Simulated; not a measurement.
# 63SiO₂–22Al₂O₃–15ZnO (mol %) glass: a cell of the computed structure

A 63SiO₂–22Al₂O₃–15ZnO (mol %) glass at 2.93 g/cm³. The cell comes from a melt at 4000 K, run with the pair potential of Pedone and co-workers (2006) and cooled to 300 K at 20 K/ps. After that the atoms were relaxed with PBE in the fixed cell. At this density PBE finds a pressure of 3.5 GPa: the cell would rather grow. The frame is the periodic cell; solids at its faces reach over the edge.

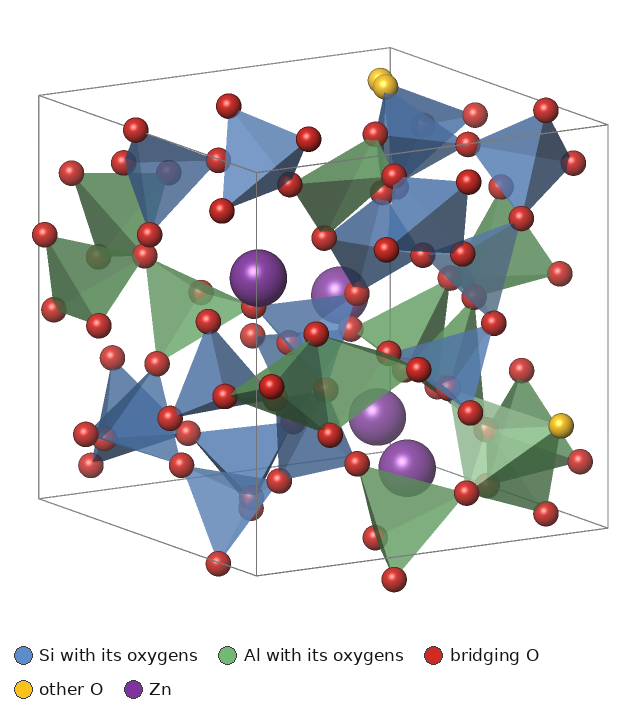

Each solid has a Si or Al atom inside and that atom's oxygens at its corners. 53 of the 56 oxygens (red) bridge: they belong to two or more such atoms. The other 3 (yellow) don't. Of the 66 pairs of neighbouring polyhedra, 63 share a corner and 3 an edge.

Cost of the run (relaxation of atoms, PBE, Al12Zn4Si17O56, 89 atoms, k-mesh 1×1×1, cutoff 420 eV): 69 s of wall time on 4 threads of Arm Neoverse V1, shared host.
